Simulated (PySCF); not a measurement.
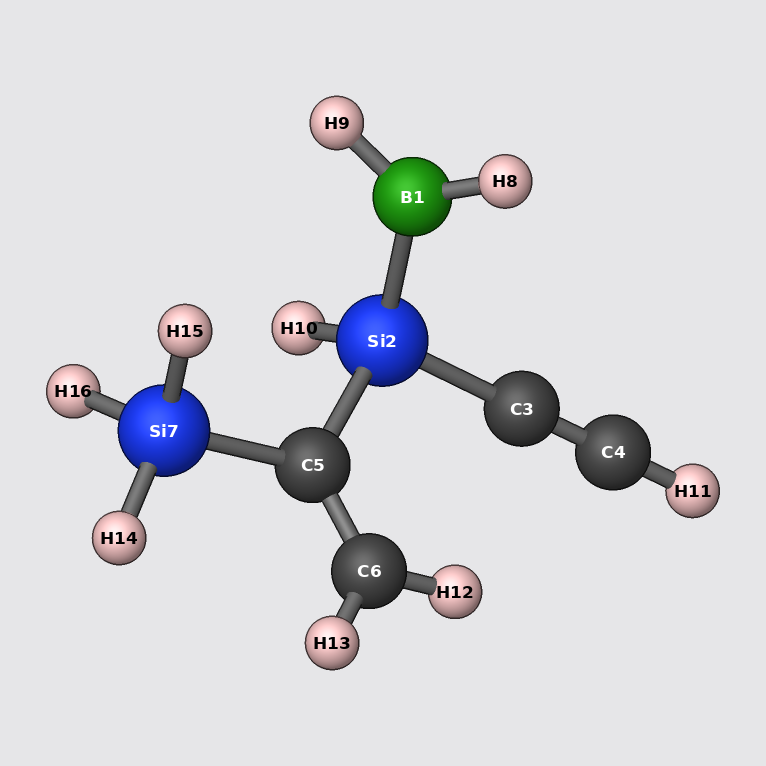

Computed geometry: GFN2-xTB optimisation. No frequency run is at hand to confirm it as a minimum. Method: GIAO PBE0/pcSseg-1 NMR shielding, non-relativistic, gas phase (PySCF 2.14.0). Principal shieldings σ11 ≤ σ22 ≤ σ33, span Ω = σ33 − σ11, skew κ = 3(σiso − σ22)/Ω.

Give the shielding tensors of the B atoms.

```json
{"atom": "B1", "σ11": "−127.1", "σ22": "−60.0", "σ33": "148.7", "σiso": "−12.8", "Ω": "275.8", "κ": "0.51"}
```

Shieldings and span in ppm.

The geometry is semi-empirical. Around B, Si such bond lengths and angles can be off by a tenth of an ångström or more and by several degrees, and values that hang on the shape move with them.

Time and hardware: the PBE0/pcSseg-1 NMR shielding run behind this (16 atoms in its input) took 37 s (wall time) on one thread of Arm Neoverse V1, with a peak memory of 0.81 GiB. The host was shared with other jobs, which can slow a run.
